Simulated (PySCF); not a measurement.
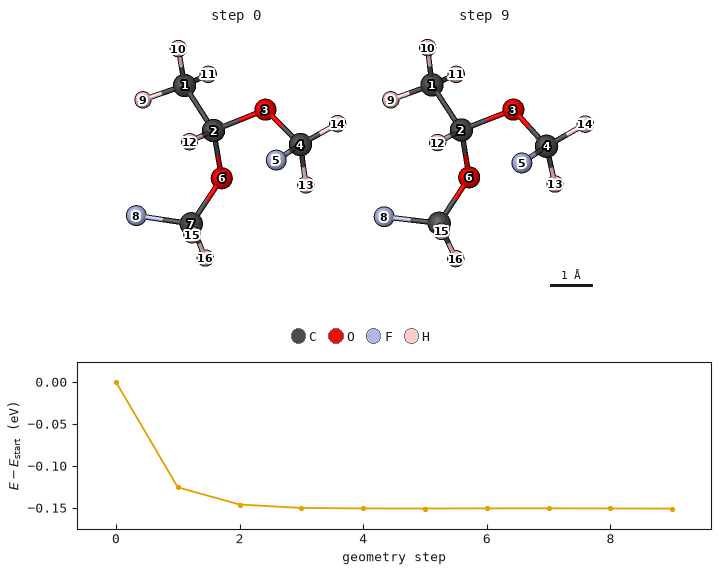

First and last geometry of a relaxation of C₄H₈F₂O₂, with the history of the run. Style: ball-and-stick. Shown from a free direction.

The start comes from GFN2-xTB. Its atoms were then displaced at random by about 0.01 Å.

Computed with PySCF 2.14.0, density-fitted response routines, PBE0-D3(BJ)/def2-SVP geometry optimisation, gas phase. 

What do the curves and the structures tell?

It converged. Over 9 geometry steps the energy falls by 0.151 eV. The atom that moves furthest after the best rigid fit is F5 (0.10 Å). Largest moves by element: F 0.10 Å, H 0.09 Å, C 0.06 Å, O 0.03 Å. Some distances before and after: C4–H14 1.044 → 1.100 Å, C4–H13 1.134 → 1.104 Å, O3–C4 1.388 → 1.370 Å, C1–H9 1.111 → 1.098 Å. Among the angles between lasting bonds that change: O6–C7–H15 115.1° → 111.6°, H13–C4–H14 114.1° → 111.1°, O3–C4–H13 109.1° → 111.7°.

```json
{"step": "0", "E − E(0), eV": "0.0000"}
{"step": "1", "E − E(0), eV": "-0.1255"}
{"step": "2", "E − E(0), eV": "-0.1460"}
{"step": "3", "E − E(0), eV": "-0.1501"}
{"step": "4", "E − E(0), eV": "-0.1507"}
{"step": "5", "E − E(0), eV": "-0.1508"}
{"step": "6", "E − E(0), eV": "-0.1506"}
{"step": "7", "E − E(0), eV": "-0.1506"}
{"step": "8", "E − E(0), eV": "-0.1507"}
{"step": "9", "E − E(0), eV": "-0.1508"}
```

The PBE0-D3(BJ)/def2-SVP geometry optimisation behind this (16 atoms in its input) took 2.8 min (wall time) on one thread of Arm Neoverse N1, with a peak memory of 0.61 GiB. The host was shared, so the time is rough.
